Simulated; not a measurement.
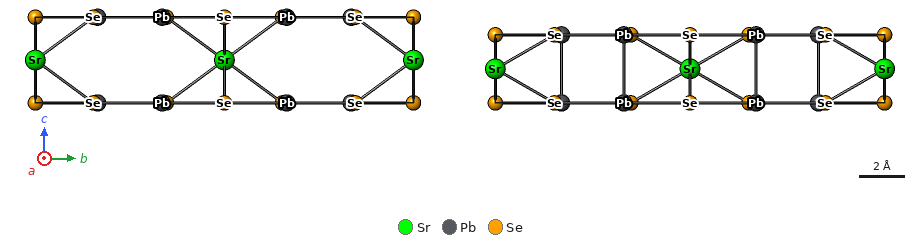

Two geometries of crystalline SrPb2Se3 (built on the SrCu2O3-65 type type), drawn at one scale. One is the start of a relaxation, the other its converged end. A ball-and-stick model of the conventional cell (2 times the calculation's cell), seen along the a axis. Lengths and directions refer to the drawn axes.

All numbers below come from an electronic-structure code, DFT, r2SCAN+rVV10, plane waves, PAW. (plane-wave cutoff 500 eV; k-point mesh 4 × 4 × 8; occupations fermi dirac; smearing width 0.03 eV; no spin polarisation; cell and atoms relaxed; force threshold 0.01 eV/Å; at most 120 steps)

Question: Which of the two is the end point?

Answer: The left one is the relaxed one. The largest moves relative to the cell, 0.088 Å, are those of Pb atoms. Largest moves by element: Pb 0.088 Å, Se 0.029 Å. Sr stays in place. The drawn cell changes as follows: a 5.963 → 5.582 Å (−6.4 %), b 17.682 → 17.175 Å (−2.9 %), c 3.093 → 3.892 Å (+25.9 %); the volume changes by +14.4 %. Some distances before and after: Se–Se 3.093 → 3.892 Å, Pb–Pb 3.093 → 3.892 Å, Sr–Sr 3.093 → 3.892 Å, Pb–Se 2.998 → 2.797 Å. Bond angles that change, for instance: Sr–Se–Sr 125.2° → 110.2°, Sr–Se–Sr 59.8° → 72.8°, Sr–Se–Pb 150.1° → 143.6°. The space group stays Cmmm (No. 65). Over 13 accepted moves (15 points after the start) the energy falls by 105 meV per atom. Largest force component: 0.069 eV/Å at the start, 0.00046 eV/Å at the end. The pressure goes from 2.71 to 0.01 GPa. At 2 points the geometry stayed and the basis and grid were re-selected for the new cell (energy shift of 1.1 meV per atom at most each time).

Timing: the r2SCAN+rVV10 relaxation behind this (6 atoms in its input) took 5.2 min of wall time on 2 threads of Intel Xeon 6975P-C (Granite Rapids), with a peak memory of 1.6 GiB. The command was `dft run input.yaml --threads 2 --pin off --max-ram 2211MiB --backend cpu --events-out ev --progress --plain --runs-dir out`. The host was shared, and the program was a development build.
